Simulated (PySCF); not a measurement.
**Spin–spin coupling calculation of C₅H₁₁NOSi**

- system: C₅H₁₁NOSi
- method: KT2/6-31G* indirect spin-spin coupling, non-relativistic, gas phase (PySCF 2.14.0)

The geometry comes from this level: GFN2-xTB. Figures and captions count atoms from 1; the log counts them from 0 in places.

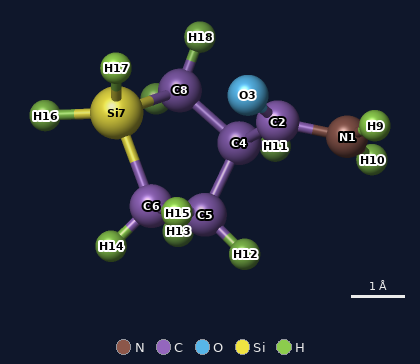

Fig. 1: The structure (ball-and-stick view, seen on its broad side; atoms are numbered from 1 in the order of the input). Bond lengths as drawn: C–C 1.51 to 1.54 Å, C–H 1.09 to 1.10 Å, C–N 1.35 Å, C–O 1.21 Å, C–Si 1.91 Å, H–N 1.00 to 1.01 Å and H–Si 1.45 to 1.48 Å.

**Results in brief**

```csv
quantity,value
outcome,converged
total energy,−624.586778 hartree
HOMO,−5.67 eV
LUMO,−0.08 eV
dipole moment,4.20 D
hardware,"1 CPU thread, shared host"
wall time,36 s
peak memory,0.53 GiB
```

Settings chosen away from the usual ones: KT2/6-31G*.

**Input file**
```
{"job": {"kind": "j", "xc": "KT2", "basis": "6-31G*"}, "charge": 0, "multiplicity": 1}
N      2.055188     0.311975     1.646745
C      1.098850     0.594097     0.735549
O      0.537850     1.671009     0.705961
C      0.740815    -0.516168    -0.221347
C     -0.505247    -1.218479     0.343961
C     -1.658093    -0.213871     0.371159
Si    -1.336365     0.942718    -1.115357
C      0.333261     0.126742    -1.543118
H      2.299028     1.008010     2.332283
H      2.511158    -0.581541     1.683346
H      1.573652    -1.220239    -0.326281
H     -0.302848    -1.633392     1.335733
H     -0.755404    -2.047004    -0.322597
H     -2.614263    -0.731375     0.325747
H     -1.644876     0.347241     1.303059
H     -2.292583     0.616350    -2.193109
H     -1.369881     2.374792    -0.877238
H      1.097373     0.820699    -1.885359
H      0.222582    -0.642312    -2.306599
```

The first line tells a small driver script what to run in PySCF; the rest is the geometry in Å.

Launch command:
```bash
OMP_NUM_THREADS=1 python <driver script> task.json out
```

**Log**
```
coarse grid: 16024 points
cycle   1  E = -624.5068930621  dE =  1.055e+00  |g| = 1.010e+00  |ddm| = 3.998e+00
cycle   2  E = -622.8691397930  dE =  1.638e+00  |g| = 2.735e+00  |ddm| = 5.900e+00
cycle   3  E = -624.6714934064  dE = -1.802e+00  |g| = 5.266e-01  |ddm| = 5.462e+00
cycle   4  E = -624.7311217342  dE = -5.963e-02  |g| = 2.201e-01  |ddm| = 7.439e-01
cycle   5  E = -624.7418367320  dE = -1.071e-02  |g| = 3.256e-02  |ddm| = 2.023e-01
cycle   6  E = -624.7421100677  dE = -2.733e-04  |g| = 9.479e-03  |ddm| = 5.057e-02
cycle   7  E = -624.7421316006  dE = -2.153e-05  |g| = 3.620e-03  |ddm| = 1.510e-02
cycle   8  E = -624.7421348267  dE = -3.226e-06  |g| = 1.037e-03  |ddm| = 4.961e-03
final grid: 149264 points
cycle   9  E = -624.5867324375  dE = -1.359e-04  |g| = 1.311e-02  |ddm| = 5.245e-02
cycle  10  E = -624.5866381636  dE =  9.427e-05  |g| = 2.288e-02  |ddm| = 4.042e-02
cycle  11  E = -624.5867746518  dE = -1.365e-04  |g| = 3.510e-03  |ddm| = 2.819e-02
cycle  12  E = -624.5867773539  dE = -2.702e-06  |g| = 1.010e-03  |ddm| = 3.921e-03
cycle  13  E = -624.5867775593  dE = -2.054e-07  |g| = 2.705e-04  |ddm| = 1.270e-03
cycle  14  E = -624.5867775752  dE = -1.595e-08  |g| = 5.161e-05  |ddm| = 3.480e-04
cycle  15  E = -624.5867775758  dE = -5.816e-10  |g| = 1.799e-05  |ddm| = 6.820e-05
```

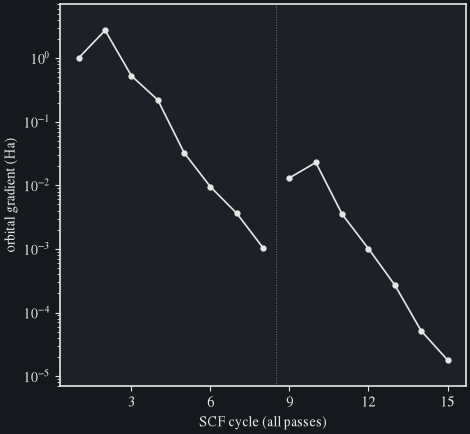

Fig. 2: Convergence of the self-consistent field: orbital gradient against the SCF cycle. The dotted line marks the change from a coarse to the final integration grid. The first 8 cycles use a coarse grid, the final grid takes over at cycle 9, and the field converges after 15 cycles in all.

```
converged SCF energy = -624.5867775758

Indirect spin-spin couplings (Hz)
  i      j    bonds     total        FC       PSO       DSO        SD
  0 N    1 C    1    -15.262   -17.739     2.688    -0.131    -0.080
  0 N    2 O    2      1.461     2.534    -1.792    -0.014     0.732
  0 N    3 C    2     -7.091    -7.259     0.162    -0.013     0.019
  0 N    4 C    3     -0.059    -0.035    -0.028     0.001     0.003
  0 N    6 Si   4      0.235     0.258    -0.001    -0.020    -0.001
  0 N    7 C    3     -0.193    -0.200    -0.027     0.022     0.013
  0 N    8 H    1    -87.405   -84.812    -1.923    -0.378    -0.292
  0 N    9 H    1    -86.551   -83.753    -2.078    -0.384    -0.336
  0 N   10 H    3      0.044     0.051     0.038    -0.073     0.028
  0 N   12 H    4     -0.233    -0.271    -0.089     0.113     0.013
  0 N   13 H    5     -0.162    -0.193    -0.079     0.114    -0.004
  0 N   15 H    5     -0.696    -0.761    -0.067     0.132    -0.000
  1 C    2 O    1     11.594     1.572    10.181    -0.159         -
  1 C    3 C    1     50.136    51.010    -1.264     0.390         -
  1 C    4 C    2     -3.210    -3.168    -0.156     0.115         -
  1 C    5 C    3      0.519     0.482    -0.041     0.078         -
  1 C    6 Si   3     -0.051    -0.122     0.072    -0.023     0.021
  1 C    7 C    2     -0.980    -0.977    -0.105     0.102         -
  1 C    8 H    2     -1.821    -0.613    -0.810    -0.397         -
  1 C    9 H    2      5.214     6.441    -0.826    -0.401         -
  1 C   10 H    2     -1.452    -1.345    -0.341     0.234         -
  1 C   11 H    3      2.332     2.138    -0.144     0.338         -
  1 C   12 H    3      8.414     8.453     0.225    -0.264         -
  1 C   13 H    4     -0.275    -0.181     0.163    -0.257         -
  1 C   15 H    4     -0.698    -0.409     0.064    -0.354         -
  1 C   16 H    4      0.169     0.313    -0.033    -0.110         -
  1 C   17 H    3      2.484     2.336    -0.202     0.350         -
  1 C   18 H    3      8.642     8.725     0.191    -0.274         -
  2 O    3 C    2     -0.295    -1.088     0.792     0.000         -
  2 O    4 C    3     -0.136    -0.192     0.051     0.005         -
  2 O    5 C    4     -1.129    -1.167     0.071    -0.033         -
  2 O    6 Si   4      2.461     2.303     0.085     0.033     0.040
  2 O    7 C    3     -1.408    -1.612     0.230    -0.026         -
  2 O    8 H    3      1.824     0.492     1.303     0.029         -
  2 O    9 H    3      0.002    -1.354     0.937     0.419         -
  2 O   10 H    3     -0.719    -1.148     0.154     0.275         -
  2 O   12 H    4     -0.178    -0.214    -0.176     0.212         -
  2 O   13 H    5     -0.902    -0.941    -0.111     0.150         -
  2 O   14 H    5     -0.744    -0.482    -0.019    -0.243         -
  2 O   15 H    5     -2.942    -3.133    -0.012     0.203         -
  2 O   16 H    5     -3.930    -3.948     0.265    -0.247         -
  2 O   18 H    4     -0.369    -0.487    -0.089     0.207         -
  3 C    4 C    1     34.996    34.996    -0.298     0.297         -
  3 C    5 C    2      0.668     0.751    -0.154     0.071         -
  3 C    6 Si   2     -0.676    -0.898     0.222    -0.039     0.039
  3 C    7 C    1     39.040    39.170    -0.429     0.299         -
  3 C    8 H    3      5.454     5.706     0.273    -0.525         -
  3 C    9 H    3     -0.357    -0.414    -0.164     0.221         -
  3 C   10 H    1    146.647   144.816     0.496     1.335         -
  3 C   11 H    2     -0.658    -0.717    -0.027     0.086         -
  3 C   12 H    2     -2.820    -2.889    -0.063     0.132         -
  3 C   13 H    3      7.082     7.212     0.189    -0.319         -
  3 C   14 H    3     -0.029    -0.014    -0.014    -0.000         -
  3 C   15 H    3      1.239     1.465     0.061    -0.288         -
  3 C   16 H    3      1.418     1.615     0.036    -0.233         -
  3 C   17 H    2     -2.775    -2.870     0.000     0.095         -
  3 C   18 H    2     -0.862    -0.929    -0.036     0.102         -
  4 C    5 C    1     37.215    37.228    -0.268     0.256         -
  4 C    6 Si   2     -2.080    -2.303     0.198    -0.024     0.048
  4 C    7 C    2      0.905     0.988    -0.146     0.063         -
  4 C    8 H    4     -0.577    -0.475     0.207    -0.308         -
  4 C    9 H    4     -0.326    -0.355    -0.020     0.049         -
  4 C   10 H    2     -1.176    -1.228     0.025     0.027         -
  4 C   11 H    1    144.565   142.958     0.544     1.062         -
  4 C   12 H    1    147.127   145.504     0.556     1.067         -
  4 C   13 H    2     -1.747    -1.809     0.088    -0.026         -
  4 C   14 H    2     -3.437    -3.474     0.004     0.032         -
  4 C   15 H    3      1.099     1.249     0.025    -0.175         -
  4 C   16 H    3      1.735     1.987     0.109    -0.360         -
  4 C   17 H    3      9.912    10.041     0.254    -0.383         -
  4 C   18 H    3      0.481     0.431    -0.031     0.081         -
  5 C    6 Si   1    -47.631   -47.243     0.903    -0.115    -1.177
  5 C    7 C    2      3.558     3.583    -0.058     0.033         -
  5 C   10 H    3      6.873     6.999     0.247    -0.373         -
  5 C   11 H    2     -2.023    -2.091     0.108    -0.040         -
  5 C   12 H    2     -2.599    -2.683     0.085    -0.001         -
  5 C   13 H    1    139.574   137.544     1.044     0.986         -
  5 C   14 H    1    141.273   139.278     0.923     1.072         -
  5 C   15 H    2      4.580     4.787    -0.100    -0.106         -
  5 C   16 H    2      1.338     1.605    -0.048    -0.219         -
  5 C   17 H    3      2.294     2.460     0.192    -0.358         -
  5 C   18 H    3     -0.414    -0.372     0.080    -0.123         -
  6 Si   7 C    1    -48.801   -48.448     0.891    -0.119    -1.125
  6 Si   8 H    5      0.177     0.056    -0.107     0.212     0.015
  6 Si  10 H    3    -10.226   -10.395    -0.133     0.288     0.014
  6 Si  11 H    3    -11.059   -11.218    -0.125     0.272     0.012
  6 Si  12 H    3      0.617     0.424     0.089     0.044     0.060
  6 Si  13 H    2      1.697     1.509     0.278     0.077    -0.167
  6 Si  14 H    2      7.074     6.991     0.250     0.019    -0.185
  6 Si  15 H    1   -143.967  -144.035     0.823    -0.332    -0.424
  6 Si  16 H    1   -212.294  -212.428     1.052    -0.360    -0.558
  6 Si  17 H    2      4.458     4.443     0.236     0.057    -0.278
  6 Si  18 H    2      3.502     3.202     0.323     0.051    -0.073
  7 C    8 H    4      0.923     1.030     0.251    -0.359         -
  7 C    9 H    4      0.239     0.288     0.154    -0.203         -
  7 C   10 H    2     -1.343    -1.416     0.082    -0.009         -
  7 C   11 H    3      7.949     8.084     0.247    -0.381         -
  7 C   12 H    3      1.718     1.598    -0.031     0.151         -
  7 C   13 H    3      2.073     2.225     0.119    -0.271         -
  7 C   14 H    3     -0.179    -0.070     0.138    -0.248         -
  7 C   15 H    2      5.208     5.408    -0.119    -0.080         -
  7 C   16 H    2      1.001     1.298    -0.069    -0.228         -
  7 C   17 H    1    141.126   139.184     0.864     1.078         -
  7 C   18 H    1    140.186   138.161     0.967     1.058         -
  8 H    9 H    2      2.562     4.085     4.047    -5.570         -
  8 H   10 H    4     -0.317     0.445     1.237    -1.999         -
  8 H   11 H    5     -0.301     0.012     0.443    -0.756         -
  8 H   12 H    5     -0.421     0.166     1.018    -1.604         -
  8 H   13 H    6     -0.558    -0.113     0.719    -1.164         -
  8 H   15 H    6     -0.634     0.024     0.586    -1.244         -
  8 H   16 H    6     -0.229     0.016     0.457    -0.702         -
  8 H   17 H    5     -0.203     0.163     0.629    -0.994         -
  8 H   18 H    5      0.284     0.853     0.992    -1.560         -
  9 H   10 H    4      0.310    -0.454    -1.575     2.339         -
  9 H   11 H    5      0.329    -0.036    -0.735     1.100         -
  9 H   12 H    5     -0.386    -0.196     0.354    -0.545         -
  9 H   13 H    6     -0.401    -0.021     0.656    -1.036         -
  9 H   14 H    6     -0.213     0.031     0.395    -0.639         -
  9 H   15 H    6     -0.450     0.136     0.562    -1.148         -
  9 H   16 H    6     -0.208     0.308     0.712    -1.228         -
  9 H   17 H    5     -0.203     0.045     0.408    -0.656         -
 10 H   11 H    3      1.065     1.141    -0.063    -0.013         -
 10 H   12 H    3      4.208     4.216    -0.219     0.210         -
 10 H   14 H    4     -1.306    -0.735     0.987    -1.558         -
 10 H   15 H    4     -0.201     0.502     0.654    -1.356         -
 10 H   16 H    4     -0.956    -0.115     0.812    -1.653         -
 10 H   17 H    3      1.052     1.243     0.120    -0.311         -
 10 H   18 H    3      4.354     4.322    -0.251     0.283         -
 11 H   12 H    2    -15.970   -15.312     1.042    -1.700         -
 11 H   13 H    3     -0.149     0.267     0.402    -0.817         -
 11 H   14 H    3      9.140     9.018    -0.488     0.610         -
 11 H   15 H    4     -1.348    -0.595     0.723    -1.476         -
 11 H   16 H    4      0.172     0.954     0.662    -1.444         -
 11 H   17 H    4      1.883     2.506     1.175    -1.798         -
 11 H   18 H    4     -0.887    -0.360     0.901    -1.428         -
 12 H   13 H    3      8.349     8.238    -0.381     0.493         -
 12 H   14 H    3     12.255    13.182     1.369    -2.296         -
 12 H   15 H    4     -0.220    -0.100    -0.139     0.020         -
 12 H   16 H    4     -1.480    -0.313     0.627    -1.794         -
 12 H   17 H    4     -1.000    -0.446     0.942    -1.496         -
 13 H   14 H    2    -18.348   -17.873     1.181    -1.656         -
 13 H   15 H    3      3.030     2.980    -0.304     0.354         -
 13 H   16 H    3      0.297     1.406     0.406    -1.515         -
 13 H   17 H    4     -1.320    -0.473     0.972    -1.819         -
 14 H   15 H    3      2.409     3.627     0.542    -1.761         -
 14 H   16 H    3      3.766     3.879    -0.327     0.215         -
 14 H   17 H    4     -0.292     0.368     0.777    -1.437         -
 14 H   18 H    4     -1.086    -0.340     0.963    -1.709         -
 15 H   16 H    2     14.711    16.378     0.038    -1.705         -
 15 H   17 H    3     -0.322     0.537     0.353    -1.213         -
 15 H   18 H    3      4.316     4.173    -0.384     0.527         -
 16 H   17 H    3      2.502     2.729    -0.207    -0.020         -
 16 H   18 H    3      3.849     5.284     0.581    -2.016         -
 17 H   18 H    2    -17.830   -17.350     1.174    -1.654         -
```

Hardware: one thread of Arm Neoverse V2. The machine was shared with other jobs.
